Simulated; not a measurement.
# Single-point calculation of Ga$_{2}$AsN

- system: Ga$_{2}$AsN (4 atoms in the cell)
- method: density functional or hybrid calculation with the settings of its input, plane waves

The structure was built on a prototype by a generator; it need not be a known phase. The geometry comes from this level: r2SCAN.

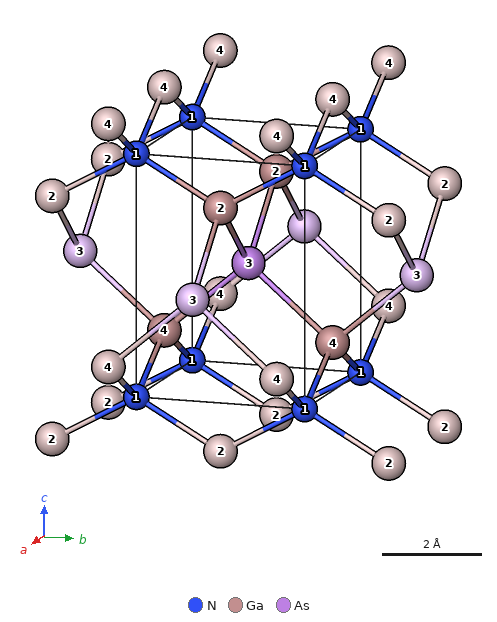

The input geometry (ball-and-stick view of the cell of the calculation, seen slightly off an axis; neighbours outside the cell are drawn fainter; atoms are numbered from 1 in the order of the input).

## Input
```yaml
crystal:
  lattice:
    - [3.6039325786, 0.0, 0.0]
    - [0.0, 3.6039325786, 0.0]
    - [0.0, 0.0, 5.0637693055]
  atoms:
    - { symbol: "N", position: [0.0, 0.0, 0.0] }
    - { symbol: Ga, position: [0.0, 0.5, 0.801627616] }
    - { symbol: As, position: [0.5, 0.5, 0.5] }
    - { symbol: Ga, position: [0.5, 0.0, 0.198372384] }
kpoints:
  mp_grid: { grid: [4, 4, 2] }
hamiltonian:
  xc: { exchange: pbe, correlation: pbe, exx: { coeff: -0.2 } }
scf:
  occupations: { method: fermi_dirac, width: 0.02 }
  n_extra_bands: 5
output:
  forces: true
  stress: true
  eigenvalues: true
```

Machine: 4 threads of Arm Neoverse V2, 112 GiB of memory available, shared host.

Run as:
```bash
dft run input.yaml --threads 4 --pin off --max-ram 3686MiB --backend cpu --events-out ev --progress --plain --runs-dir out
```

## The program's output
```
Error: invalid value for `hamiltonian.xc.exx.coeff`: must be finite and in (0, 1]; got -0.2
```

## Outcome

| quantity | value |
| --- | --- |
| outcome | refused by the program |
| space group (tolerance 0.01 Å) | P-4m2 (115) |

## Diagnosis

Some settings of this run were drawn to be unusual or wrong. The program refused the input: “invalid value for `hamiltonian.xc.exx.coeff`: must be finite and in (0, 1]; got -0.2”

Time and hardware: the run behind this (4 atoms in its input) lasted 0.03 s of wall time on 4 threads of Arm Neoverse V2. The machine was shared, and the program was a development build.
